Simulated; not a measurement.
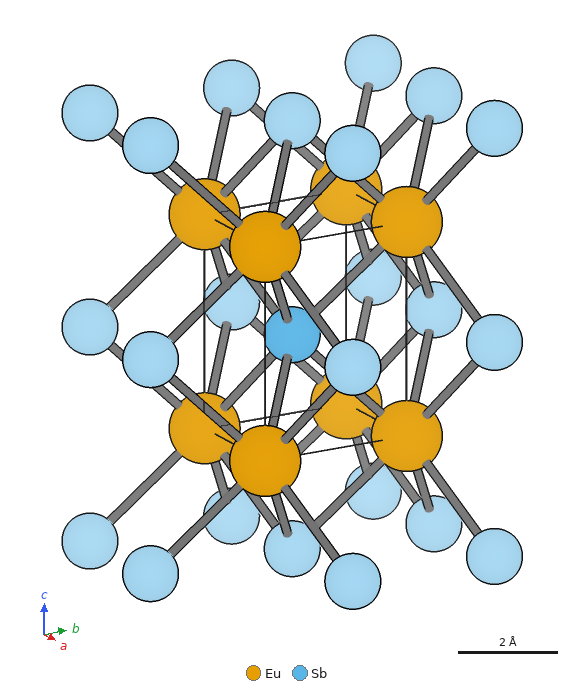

Shown here is a ball-and-stick view of the crystal, taken slightly off an axis. The frame is the conventional unit cell; atoms at its boundary are shown with their periodic copies. Periodic images bonded to atoms of the box are shown as well, in fainter colours.

EuSb, tungsten carbide (WC) type, space group P-6m2 (No. 187), a = 4.214 Å, b = 4.214 Å, c = 4.404 Å, α = 90.00°, β = 90.00°, γ = 120.00°. Starting structure: a structure type filled with these elements by a generator (whether the compound takes this form wasn't checked). Earlier steps of the study, as a rule a relaxation of our own, may have changed the cell and positions, so they can lie some per cent off the listed ones. The program was used for an electronic-structure calculation on it.

This one geometry was computed with an electronic-structure code (DFT, plane waves, PAW) at three levels of theory: PBEsol, LDA and PBE.

### Which level gives the highest pressure at this volume, and what does that say about its equilibrium volume?

Highest: PBE (0.0 GPa), which points to the largest equilibrium volume. Lowest, with the smallest volume: LDA (-3.7 GPa). Levels within 0.5 GPa of each other can't be told apart.

### How does the band gap change with the level of theory?

All levels give a metal.

### Collect the results in a table.

| level | cutoff (eV) | k-mesh of the run's cell | gap (eV) | pressure (GPa) | absolute moment (μB/atom) |
| --- | --- | --- | --- | --- | --- |
| PBEsol | 420 | 10×10×4 | metal | -2.2 | 3.50 |
| LDA | 420 | 10×10×4 | metal | -3.7 | 3.49 |
| PBE | 420 | 10×10×4 | metal | 0.0 | 3.51 |

Gaps are taken on the k-mesh, the band path or extra points of each run.

Run times: 3 timed runs behind this (inputs of 4 atoms) needed 38 s to 3.8 min of wall time each, on 2 threads of Arm Neoverse V1. Among them: PBEsol single point, 38 s; LDA single point, 45 s. Launch command: `dft run input.yaml --threads 2 --pin off --max-ram 2662MiB --backend cpu --events-out ev --progress --plain --runs-dir out`. This isn't a like-for-like benchmark. The hosts were shared, so the times are rough. The program was a development build.
